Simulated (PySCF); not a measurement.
# C₆H₈O₂ (SMILES CCCC#CC(=O)O): what the fields show

Input file:

```
{"job": {"kind": "uv", "xc": "PBE0", "basis": "def2-SVPD", "nstates": 6, "ntriplets": 2}, "charge": 0, "multiplicity": 1}
C     -2.003876     0.854695    -0.267628
C     -1.808266    -0.200237     0.813026
C     -0.762820    -1.245931     0.401709
C      0.541602    -0.648969     0.251835
C      1.619389    -0.123281     0.147827
C      2.880178     0.545496     0.010557
O      3.015890     1.699757    -0.304168
O      3.911511    -0.270208     0.282077
H     -1.065119     1.365120    -0.470428
H     -2.354010     0.397121    -1.190748
H     -2.737845     1.591792     0.048795
H     -1.486423     0.280630     1.738854
H     -2.753574    -0.711010     1.008256
H     -0.702885    -2.038323     1.153462
H     -1.047978    -1.700564    -0.551797
H      4.746628     0.212854     0.184444
```

Launched as:

```sh
OMP_NUM_THREADS=1 python probes_run.py task.json out
```

Geometry: GFN2-xTB.

These are results of PBE0/def2-SVPD, SCF density, gas phase (PySCF 2.14.0), not measurements.

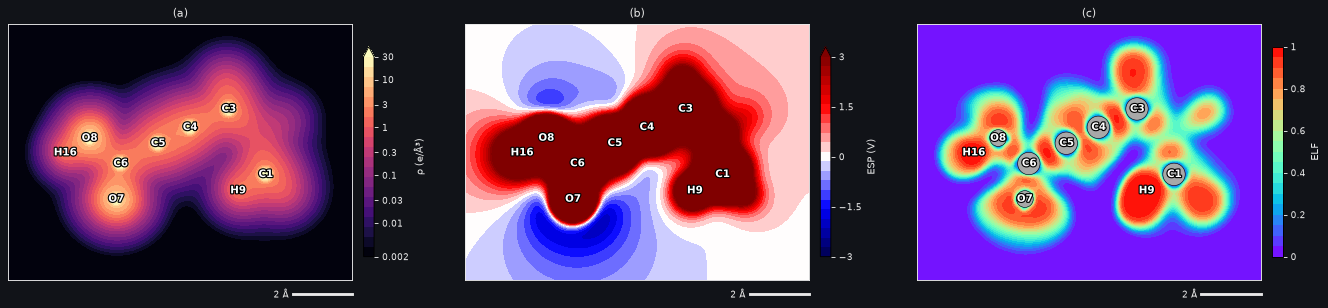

Figure 1. (a) electron density; (b) electrostatic potential; (c) ELF on the plane of atoms C5, C6 and O8. Grey discs cover the atomic cores in the ELF map.

Read the bonding off the picture.

Answer. The section cuts through C, O and H sites. C–C (1.20 Å): the density is about 2.7 e/Å³ at the midpoint; the ELF peaks at about 0.85 between the atoms (a multiple bond). C–O (1.20 Å): ρ is about 3.4 e/Å³ halfway; the ELF peaks at about 0.85 between the atoms: a multiple bond. O–H (0.97 Å): ρ is about 3.7 e/Å³ halfway; the ELF climbs to about 1 towards the hydrogen, as it does in any bond to H (an ordinary covalent bond to hydrogen). C–O (1.34 Å): ρ at the midpoint is about 2.5 e/Å³; the ELF peaks at about 0.90 between the atoms; a shared but strongly polarised pair. C–H (1.09 Å): ρ is about 2 e/Å³ halfway; the ELF climbs to about 1 towards the hydrogen; an ordinary covalent bond to hydrogen. The ELF also peaks beside O7 and O8, away from the bonds: lone-pair regions. In this plane, outside the dense part of the molecule, the potential is most negative (−2.1 V) near O7.

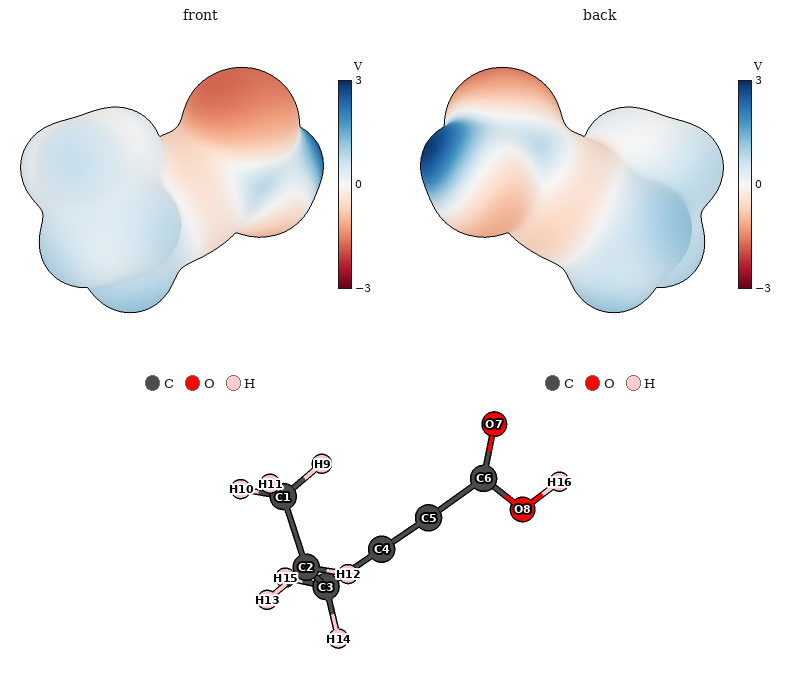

Figure 2. The molecular electrostatic potential painted on the density surface at 0.002 e/bohr³, seen from the front and from behind; red is negative and blue positive. The bare structure is drawn below in the same view.

Describe the electrostatic potential map.

Answer. The most negative region (about −1.7 V, or −39 kcal/mol for a unit charge) lies over O7, the most positive (about +2.7 V, or +62 kcal/mol for a unit charge) over H16. O7 is a likely acceptor of a hydrogen bond.

What dipole moment does the calculation give?

Answer. Its dipole moment is 2.57 D.

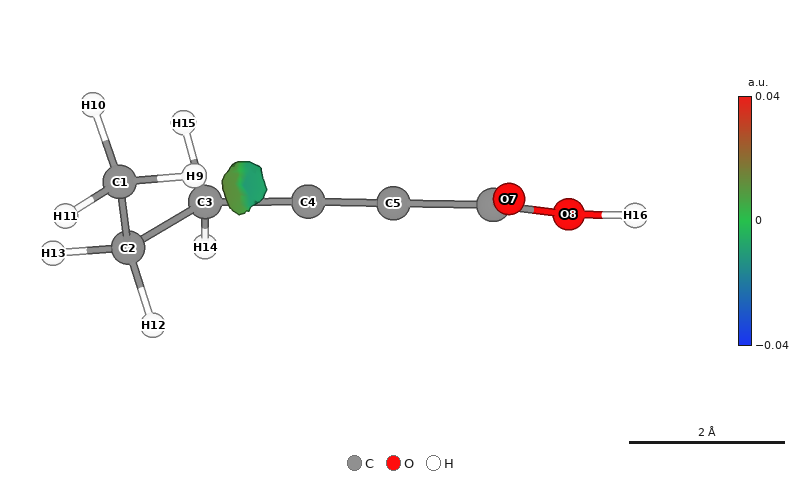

Figure 3. Non-covalent interaction (NCI) plot: the surface where the reduced density gradient is 0.5, for densities under 0.05 a.u., coloured by sign(λ₂)ρ; seen from one side.

Identify the weak interactions.

Answer. Near H9, C4 and C1: mostly steric crowding (olive to red).

Run time: the TDDFT PBE0/def2-SVPD run behind this (16 atoms in its input) needed 45 s of wall time on one thread of Arm Neoverse V1, with a peak memory of 0.89 GiB. The host was shared with other jobs, which can slow a run.
